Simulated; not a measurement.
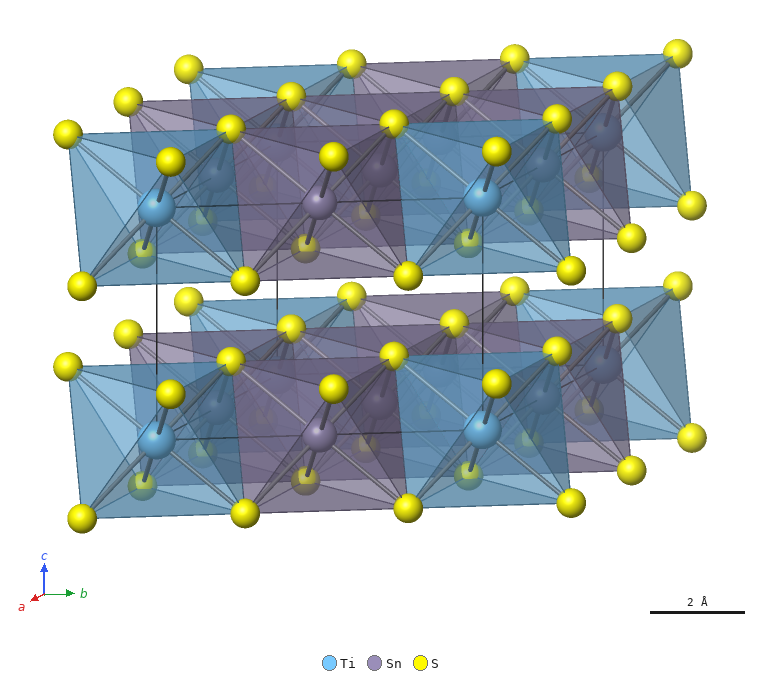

Figure 1. The structure (polyhedral view of the cell of the calculation, seen slightly off an axis; polyhedra are completed across the faces of the cell). An atom can appear more than once, as a periodic image.

## TiSn3S8: single-point calculation

The run: single-point calculation of TiSn3S8 (defect cell, 12 atoms in the cell). Method and program: DFT, PBE, PAW, plane waves, scalar-relativistic, spin-polarised.

It belongs to a series of runs on one base structure; here: parallel moments, plain SCF. Figures and captions count atoms from 1; the log counts them from 0 in places.

What the program printed
```
Engine: dft, aarch64-unknown-linux-gnu
Pseudopotentials: kind: paw
Pseudopotential: Ti, paw, valence charge 12, recommended cutoff 420 eV (normal), Ti.paw
Pseudopotential: Sn, paw, valence charge 14, recommended cutoff 420 eV (normal), Sn.paw
Pseudopotential: S, paw, valence charge 6, recommended cutoff 420 eV (normal), S.paw
Functional definition: PBE
  parameter kappa = 0.804
  parameter beta = 0.06672455060314922
  exchange = pbe_x(kappa = kappa, mu = beta*pi^2/3)
  correlation = pbe_c(beta = beta)
Crystal: 12 atoms, lattice volume = 220.920 Å³
Basis set: ecut = 420 eV, 4367 PW (Γ), exchange–correlation on 96×96×72 points (8 copies of the dense FFT grid, shifted against one another)
Bands: 64, of which v1, the nominal top of the filled ones, is band 51 counted from 1 (50 counted from 0)
Symmetry: 12 space group operations
Space group: P-3m1 (ITA 164), of the structure as read, at distance tolerance 6.0e-5 Å
Magnetic group: BNS 164.85 (UNI 1315), of the structure as read, at distance tolerance 6.0e-5 Å
k-points: 4 of 12
Non-local potential: Ti, projectors of the file, l = 0: 3, l = 1: 2, l = 2: 3, l = 3: 1
Non-local potential: Sn, projectors of the file, l = 0: 2, l = 1: 2, l = 2: 2, l = 3: 2
Non-local potential: S, projectors of the file, l = 0: 2, l = 1: 2, l = 2: 2
PAW form: soft (Blöchl's): semilocal exchange-correlation on the pseudo side does not see the compensation charge
PAW one-centre angular grid: Ti, 590 points (default); XC on 64 Gauss nodes
PAW one-centre angular grid: Sn, 590 points (default); XC on 64 Gauss nodes
PAW one-centre angular grid: S, 110 points (default); XC on 64 Gauss nodes
Initial density: superposition of atomic densities (chi_scale 0.1, normalization cell, long waves kept (reshape's long-wave potential 0.03 eV rms))
Starting moments: Σ|m| = 1 μB on 1 of 12 sites
Initial wavefunctions: pseudopotential atomic-orbital guess
Functional: x = pbe(κ = 0.804, μ = 0.2195149727645171), c = pbe(β = 0.06672455060314922)
SCF iter   1: F=—  HF=-27795.301562 eV  |F-HF|=—  |Δ(HF+E_count)|=         —  Δρ=3.34e-2 (↑2.66e-2 ↓3.34e-2)  dr2=2.34e1  dr2_m=6.08e-2  M=0.512 μB ∫|m|=1.192 μB  β_m=0.30  ethr=3.10e-3  ⟨swp⟩=6.9  Hψ=2311  notcnv=0  defer=7
preconditioner: auto → Resta (q_TF=auto, 2.399 Å⁻¹)  ε∞=4.3  [insulator: Δε(μ)=0.107 eV  Ē_g=13.346 eV  σ=0.020 eV  W_gap=0.54  n_scr=56 (ndim 8)  ℏωp=24.2 eV  f_vac=0.000  D(μ)=13.57/eV (n_scr^D=148)  ε∞_Penn≈4.3]
spin=Collinear: Resta preconditioning applied to the charge; magnetization (m = ρ↑ − ρ↓) channel mixes plain (no charge-response kernel on spin).
SCF iter   2: F=—  HF=-27794.381388 eV  |F-HF|=—  |Δ(HF+E_count)|=   9.20e-1  Δρ=3.95e-2 (↑3.95e-2 ↓1.82e-2)  dr2=8.22e0  dr2_m=4.76e-1  M=0.000 μB ∫|m|=0.290 μB  β_m=0.30  ethr=3.10e-3  ⟨swp⟩=3.5  Hψ=1184  notcnv=0  defer=38
SCF iter   3: F=—  HF=-27793.272981 eV  |F-HF|=—  |Δ(HF+E_count)|=    1.11e0  Δρ=1.83e-2 (↑1.83e-2 ↓1.30e-2)  dr2=1.67e0  dr2_m=1.46e-1  M=0.167 μB ∫|m|=0.457 μB  β_m=0.30  ethr=3.10e-3  ⟨swp⟩=3.6  Hψ=986  notcnv=0  defer=38
SCF iter   4: F=—  HF=-27793.318431 eV  |F-HF|=—  |Δ(HF+E_count)|=   4.54e-2  Δρ=2.02e-2 (↑1.94e-2 ↓2.02e-2)  dr2=6.99e0  dr2_m=5.89e-3  M=0.398 μB ∫|m|=0.842 μB  β_m=1.00  ethr=1.63e-3  ⟨swp⟩=3.0  Hψ=1064  notcnv=0  defer=37
SCF iter   5: F=—  HF=-27793.260132 eV  |F-HF|=—  |Δ(HF+E_count)|=   5.83e-2  Δρ=2.00e-2 (↑2.00e-2 ↓6.30e-3)  dr2=3.14e0  dr2_m=1.09e-1  M=0.007 μB ∫|m|=0.278 μB  β_m=0.30  ethr=1.63e-3  ⟨swp⟩=3.5  Hψ=1153  notcnv=0  defer=34
SCF iter   6: F=—  HF=-27792.964094 eV  |F-HF|=—  |Δ(HF+E_count)|=   2.96e-1  Δρ=6.10e-3 (↑6.10e-3 ↓1.41e-3)  dr2=1.22e-1  dr2_m=2.48e-2  M=0.166 μB ∫|m|=0.384 μB  β_m=0.30  ethr=1.63e-3  ⟨swp⟩=3.0  Hψ=655  notcnv=0  defer=31
SCF iter   7: F=—  HF=-27792.968738 eV  |F-HF|=—  |Δ(HF+E_count)|=   4.64e-3  Δρ=4.53e-3 (↑4.53e-3 ↓1.01e-3)  dr2=6.26e-2  dr2_m=1.46e-2  M=0.166 μB ∫|m|=0.357 μB  β_m=0.30  ethr=1.19e-4  ⟨swp⟩=2.0  Hψ=526  notcnv=0  defer=31
SCF iter   8: F=—  HF=-27792.967089 eV  |F-HF|=—  |Δ(HF+E_count)|=   1.65e-3  Δρ=2.51e-3 (↑2.51e-3 ↓1.56e-3)  dr2=4.77e-3  dr2_m=8.24e-3  M=0.165 μB ∫|m|=0.338 μB  β_m=0.30  ethr=6.14e-5  ⟨swp⟩=2.2  Hψ=562  notcnv=0  defer=31
Mixer restart at iter 8: flushing history
spin-set hold released at iteration 8 (site moments contracting): the magnetisation degrees of freedom join the quasi-Newton model from the next iteration; the mixer history was flushed
SCF iter   9: F=—  HF=-27792.968836 eV  |F-HF|=—  |Δ(HF+E_count)|=   1.75e-3  Δρ=1.81e-3 (↑1.38e-3 ↓1.81e-3)  dr2=1.30e-3  dr2_m=5.05e-3  M=0.163 μB ∫|m|=0.319 μB  β_m=0.52  ethr=4.67e-6  ⟨swp⟩=2.0  Hψ=888  notcnv=0  defer=31
SCF iter  10: F=—  HF=-27792.971014 eV  |F-HF|=—  |Δ(HF+E_count)|=   2.18e-3  Δρ=1.47e-3 (↑1.47e-3 ↓8.07e-4)  dr2=2.23e-3  dr2_m=2.60e-3  M=0.159 μB ∫|m|=0.281 μB  β_m=0.65  ethr=1.27e-6  ⟨swp⟩=2.0  Hψ=955  notcnv=0  defer=31
SCF iter  11: F=—  HF=-27792.972754 eV  |F-HF|=—  |Δ(HF+E_count)|=   1.74e-3  Δρ=3.30e-4 (↑3.30e-4 ↓2.91e-4)  dr2=9.87e-6  dr2_m=1.95e-4  M=0.144 μB ∫|m|=0.214 μB  β_m=0.88  ethr=1.27e-6  ⟨swp⟩=2.0  Hψ=919  notcnv=0  defer=31
SCF iter  12: F=—  HF=-27792.973030 eV  |F-HF|=—  |Δ(HF+E_count)|=   2.76e-4  Δρ=8.66e-5 (↑7.37e-5 ↓8.66e-5)  dr2=5.10e-6  dr2_m=1.24e-5  M=0.131 μB ∫|m|=0.180 μB  β_m=0.94  ethr=9.68e-9  ⟨swp⟩=3.0  Hψ=1068  notcnv=0  defer=31
SCF iter  13: F=—  HF=-27792.973052 eV  |F-HF|=—  |Δ(HF+E_count)|=   2.21e-5  Δρ=3.56e-5 (↑3.56e-5 ↓2.74e-5)  dr2=3.32e-6  dr2_m=1.62e-6  M=0.124 μB ∫|m|=0.166 μB  β_m=0.97  ethr=5.00e-9  ⟨swp⟩=2.8  Hψ=934  notcnv=0  defer=31
SCF iter  14: F=—  HF=-27792.973056 eV  |F-HF|=—  |Δ(HF+E_count)|=   3.96e-6  Δρ=1.18e-5 (↑9.96e-6 ↓1.18e-5)  dr2=3.15e-7  dr2_m=1.99e-7  M=0.121 μB ∫|m|=0.160 μB  β_m=0.99  ethr=3.26e-9  ⟨swp⟩=2.0  Hψ=894  notcnv=0  defer=31
iter 15 did not close the SCF: its close was put off for a magnetic moment that had not settled (scf_convergence_deferred on its scf_iter line)
SCF iter  15: F=-27792.973056 eV  HF=-27792.973056 eV  |F-HF|=2.74e-8  |Δ(HF+E_count)|=   5.11e-7  Δρ=3.42e-6 (↑3.42e-6 ↓2.61e-6)  dr2=3.73e-8  dr2_m=1.23e-8  M=0.119 μB ∫|m|=0.158 μB  β_m=0.90  ethr=9.80e-11  ⟨swp⟩=18.0  Hψ=4096  notcnv=0
iter 16 did not close the SCF: its close was put off for a magnetic moment that had not settled (scf_convergence_deferred on its scf_iter line)
SCF iter  16: F=-27792.973056 eV  HF=-27792.973056 eV  |F-HF|=1.71e-9  |Δ(HF+E_count)|=   1.48e-8  Δρ=6.39e-7 (↑5.62e-7 ↓6.39e-7)  dr2=1.27e-9  dr2_m=5.44e-10  M=0.119 μB ∫|m|=0.158 μB  β_m=0.95  ethr=3.66e-11  ⟨swp⟩=6.0  Hψ=2949  notcnv=0
SCF iter  17: F=-27792.973056 eV  HF=-27792.973056 eV  |F-HF|=6.55e-11  |Δ(HF+E_count)|=   2.47e-9  Δρ=1.27e-7 (↑1.26e-7 ↓1.27e-7)  dr2=9.49e-11  dr2_m=1.99e-11  M=0.119 μB ∫|m|=0.158 μB  ethr=1.25e-12  ⟨swp⟩=5.2  Hψ=2622  notcnv=0
SCF 1 converged in 17 iterations: F = -27792.973056 eV  dr2 = 9.49e-11
  greatest PAW one-centre occupation: 0.999 electrons in one spin orbital (limit 2), on the Ti atom at site 0 (counted from 0), in its partial waves of l = 0
```

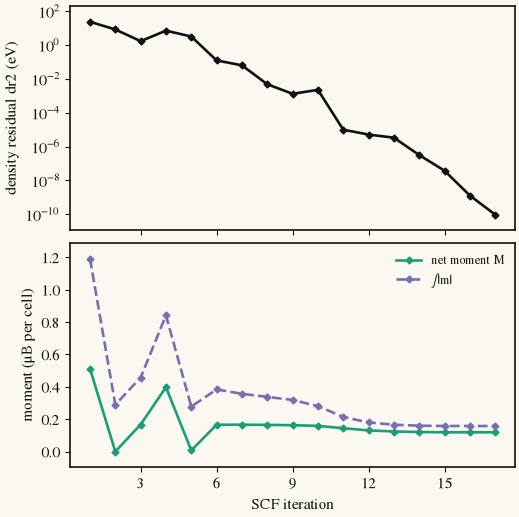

Figure 2. Convergence of the self-consistent field: density residual dr2 and magnetic moment against the SCF iteration. The residual comes down, with one marked jump up, by a factor of about 4, at step 4. The net moment goes from 0.5 to 0.1 μB per cell.

```
SCF converged after 17 iterations
Magnetization: 0.1190 μB (51.0595 up, 50.9405 down)
Absolute magnetization: 0.1565 μB (∫|ρ↑−ρ↓|, with the PAW one-centre terms)
Spin contamination: 0.0007 ħ² per cell (⟨S²⟩ above its minimum at these occupations)
Per-site moments (μB) at R_I (Å): [(0.07502985044243392, 1.032090748979884), (0.0026690430564299, 1.032090748979884), (0.0026690430564298828, 1.032090748979884), (0.002669043056429756, 1.032090748979884), (-0.002022226088947874, 1.032090748979884), (-0.00202222608894775, 1.032090748979884), (0.0036689495463345045, 1.032090748979884), (-0.0020222260889477396, 1.032090748979884), (-0.0020222260889477526, 1.0320907489798843), (0.00366894954633451, 1.0320907489798843), (-0.0020222260889477496, 1.032090748979884), (-0.002022226088947882, 1.032090748979884)]
Free energy (F): -27792.973056 eV
Harris-Foulkes:  -27792.973056 eV  (|F-HF|=6.55e-11)
Internal energy: -27792.970255 eV  (E = F + TS)
E sigma→0 (E₀):  -27792.971656 eV
Entropy (-TS):   -0.002801 eV (-0.233 meV/atom)
Fermi energy:    9.945074 eV
--- Per-component energies (eV) ---
  E_band       = -336.783044
  E_kinetic    = 1707.749930
  E_local      = -4906.999816  (includes V_loc(G=0)·N_el)
  E_nonlocal   = 146.736772
  E_hartree    = 2568.374789
  E_xc         = -2025.388300
  E_vxc        = -1116.181876  (∫ρ·V_xc dr)
  E_paw        = -18278.007415  (= ΣΔE_a)
  E_vpaw       = -1304.837794  (= ΣTr[D̂ρ^β])
  E_aug_tail   = 0.000137  (compensation charges beyond the density's cutoff)
  E_ewald      = -7005.436353
  E_smearing   = -0.002801  (= −TS)
  E_closure    = 0.000000  (closes the sum)
  Σ components = -27792.973056   (vs F -27792.973056, Δ=0.00e0)
--- Forces (eV/Å), atoms counted from 1 ---
  atom   1  Ti     0.00000000    -0.00000000     0.00000000
  atom   2  Sn     0.00000000     0.00000000     0.00000000
  atom   3  Sn    -0.00000000     0.00000000    -0.00000000
  atom   4  Sn    -0.00000000     0.00000000     0.00000000
  atom   5  S      0.00000000    -1.04698431     0.30385311
  atom   6  S     -0.90671501     0.52349216     0.30385311
  atom   7  S     -0.00000000     0.00000000    -0.27699278
  atom   8  S      0.90671501     0.52349216     0.30385311
  atom   9  S     -0.90671501    -0.52349216    -0.30385311
  atom  10  S      0.00000000    -0.00000000     0.27699278
  atom  11  S      0.90671501    -0.52349216    -0.30385311
  atom  12  S      0.00000000     1.04698431    -0.30385311
  max |Σ_I F_I| component: 0.00e0 eV/Å
--- Stress (GPa, compression-positive) ---
       13.351122       0.000000       0.000000
        0.000000      13.351122       0.000000
        0.000000       0.000000      12.751882
  P = ⅓ Tr σ = 13.1514 GPa (131.514 kbar)
--- Band table (eV; the first three rows and the last of 8) ---
  k-point 0 ↑: bands = ["-47.9588", "-24.1909", "-24.1909", "-24.1587", "-11.9920", "-11.9261", "-11.9261", "-11.8520", "-11.8520", "-11.8199", "-11.8173", "-11.7994", "-11.7994", "-11.7723", "-11.7443", "-11.7443", "-11.7283", "-11.7283", "-11.7223", "-5.3880", "-3.4836", "-3.0071", "-3.0071", "-2.3910", "-2.3910", "-2.3789", "-2.0194", "2.0879", "2.0879", "2.3677", "4.8005", "4.8005", "4.9128", "5.1360", "5.6152", "5.6152", "5.9957", "6.1429", "6.6777", "6.6777", "6.7958", "6.7958", "7.6211", "8.0203", "8.0203", "8.5367", "8.5367", "8.9906", "8.9906", "9.2974", "9.9096", "9.9096", "10.1643", "10.5885", "11.6895", "12.2936", "12.2936", "13.0234", "13.2187", "13.2187", "13.9433", "13.9433", "14.8158", "14.8721"]
  k-point 1 ↑: bands = ["-47.9588", "-24.1908", "-24.1908", "-24.1591", "-11.9943", "-11.9274", "-11.9274", "-11.8524", "-11.8524", "-11.8201", "-11.8178", "-11.7998", "-11.7998", "-11.7714", "-11.7443", "-11.7443", "-11.7269", "-11.7269", "-11.7224", "-4.9533", "-3.5281", "-3.0515", "-2.7854", "-2.7854", "-2.4548", "-2.4548", "-2.2612", "1.6171", "1.6171", "3.3034", "3.6756", "3.6756", "4.1206", "5.2094", "6.5778", "6.6840", "6.6840", "6.8814", "6.8814", "7.3150", "7.6262", "7.6262", "7.8694", "8.1486", "8.1486", "8.3313", "8.6017", "8.6017", "8.7747", "8.9603", "8.9603", "10.0860", "10.0860", "10.4635", "11.6344", "11.6344", "12.6496", "12.7704", "12.7704", "13.3722", "14.1131", "14.1185", "14.1185", "14.9741"]
  k-point 2 ↑: bands = ["-47.9588", "-24.1909", "-24.1909", "-24.1587", "-11.9455", "-11.9181", "-11.8956", "-11.8786", "-11.8597", "-11.8358", "-11.8045", "-11.7880", "-11.7797", "-11.7685", "-11.7657", "-11.7601", "-11.7540", "-11.7445", "-11.7272", "-4.8075", "-4.4983", "-3.3166", "-3.2044", "-2.2726", "-2.1101", "-2.0533", "-1.7863", "2.0570", "2.4344", "2.8809", "4.6461", "4.7248", "5.0588", "5.1992", "5.6543", "5.6588", "5.6770", "6.2809", "6.5707", "6.7395", "6.8077", "6.8609", "6.9511", "7.3919", "7.7530", "8.0044", "8.0712", "8.7522", "8.8074", "9.3291", "9.5309", "10.1345", "10.7704", "10.8830", "11.1857", "12.1358", "12.5333", "12.5827", "12.8111", "14.0499", "14.8192", "15.3054", "15.6718", "15.7686"]
  k-point 3 ↓: bands = ["-47.8768", "-24.1099", "-24.0919", "-24.0919", "-11.9463", "-11.9178", "-11.8957", "-11.8782", "-11.8593", "-11.8348", "-11.8035", "-11.7867", "-11.7785", "-11.7668", "-11.7639", "-11.7575", "-11.7514", "-11.7430", "-11.7246", "-4.4055", "-4.0882", "-3.0565", "-3.0114", "-2.9242", "-2.7063", "-2.3594", "-2.2049", "2.1084", "2.7151", "3.5083", "3.9872", "4.3466", "4.8519", "5.1535", "5.4612", "5.8067", "5.8161", "6.1500", "6.4119", "6.7380", "6.9545", "7.2235", "7.4309", "7.8696", "7.9351", "8.5281", "8.5343", "8.6345", "8.8887", "9.1891", "9.3359", "10.4022", "10.9574", "11.0332", "11.6224", "12.1793", "12.4282", "12.8628", "13.0668", "14.4875", "14.7067", "14.8489", "15.3383", "15.5614"]
```

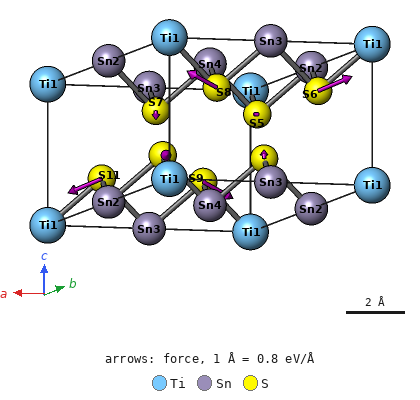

Figure 3. Forces on the atoms as pink arrows (ball-and-stick view of the cell of the calculation, seen at an oblique angle; atoms are numbered from 1 in the order of the input). The largest act on S5, S6, S8, S9, S11, S12 (1.09 eV/Å). 

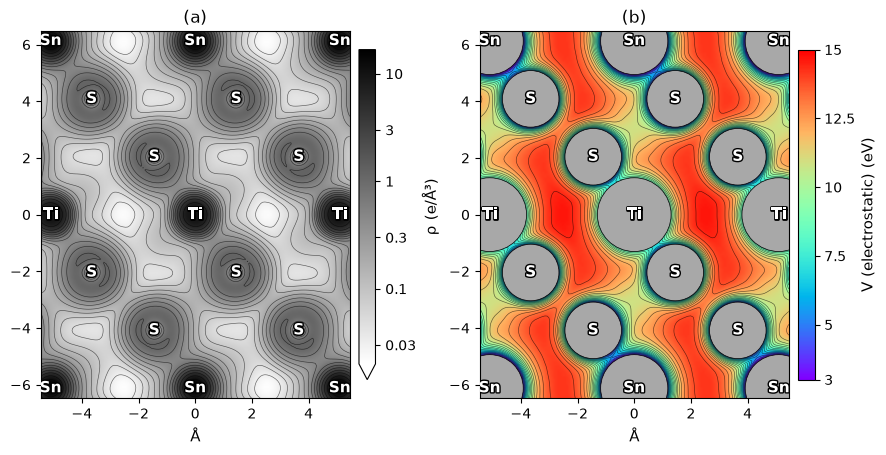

Figure 4. (a) valence electron density; (b) electrostatic potential (local pseudopotential plus Hartree) felt by an electron on the (110) plane of the calculation cell. Grey discs, where drawn, cover atomic cores. Ti–S (2.50 Å): the density is about 0.44 e/Å³ at the midpoint. Sn–S (2.50 Å): the density is about 0.5 e/Å³ at the midpoint. Away from the nuclei the density in this plane falls to 0.02 e/Å³ at its lowest. Outside the cores the potential energy rises away from the atoms and is highest about 2.2 Å from the nearest atoms; outside the discs it spans about 11 eV, and its zero is arbitrary. The fields are those of the smooth PAW valence density.

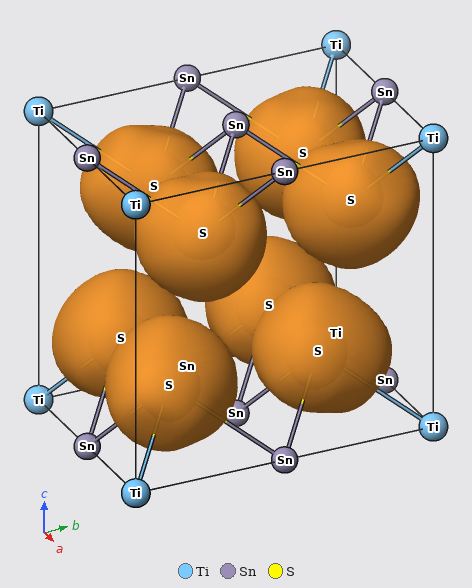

Figure 5. Isosurface of the ELF at 0.7 (orange), seen slightly off an axis. Core shells and regions of very low density are left out. Sticks mark near contacts. The outline is the calculation cell. Profiles from the grid: Ti–S (2.50 Å): the ELF is about 0.55 at the midpoint. Sn–S (2.50 Å): the ELF is about 0.55 at the midpoint.

The run was set up as follows.

Input
```yaml
crystal:
  lattice:
    - [7.07240084, 0.0, 0.0]
    - [-3.53620042, 6.12487879, 0.0]
    - [0.0, 0.0, 5.1]
  atoms:
    - { symbol: Ti, position: [0.0, 0.0, 0.0], spin: 1.0 }
    - { symbol: Sn, position: [0.0, 0.5, 0.0] }
    - { symbol: Sn, position: [0.5, 0.0, 0.0] }
    - { symbol: Sn, position: [0.5, 0.5, 0.0] }
    - { symbol: S, position: [0.16666667, 0.33333333, 0.7164] }
    - { symbol: S, position: [0.16666667, 0.83333333, 0.7164] }
    - { symbol: S, position: [0.66666667, 0.33333333, 0.7164] }
    - { symbol: S, position: [0.66666667, 0.83333333, 0.7164] }
    - { symbol: S, position: [0.33333333, 0.16666667, 0.2836] }
    - { symbol: S, position: [0.33333333, 0.66666667, 0.2836] }
    - { symbol: S, position: [0.83333333, 0.16666667, 0.2836] }
    - { symbol: S, position: [0.83333333, 0.66666667, 0.2836] }
magnetization:
  spin_polarized: true
hamiltonian:
  xc: pbe
  pseudopotentials: { kind: paw }
basis:
  ecutwfc: 420
kpoints:
  mp_grid: { grid: [2, 2, 3] }
scf:
  occupations: { method: fermi_dirac, width: 0.02 }
  lower_state_search: "off"
output:
  forces: true
  stress: true
  write_density: true
  write_potential: true
  elf: true
  volumetric_format: npy
```

Launched with:
```bash
dft run input.yaml --threads 4 --pin off --max-ram 9216MiB --backend cpu --events-out ev --progress --plain --runs-dir out
```

Key numbers

```tsv
quantity	value
outcome	converged
electrons treated	102
free energy	−27792.9731 eV
Fermi energy	9.945 eV
net moment of the cell	0.12 μB
integrated absolute moment	0.16 μB
pressure	13.15 GPa
largest force (length of the vector)	1.090 eV/Å
hardware	4 threads of Arm Neoverse V2, 24 GiB of memory available, shared host
wall time	4.9 s (CPU time 18 s)
peak memory	0.67 GiB
```

Remarks

The k-point mesh is coarse for a cell of this size, so the results may not be converged.
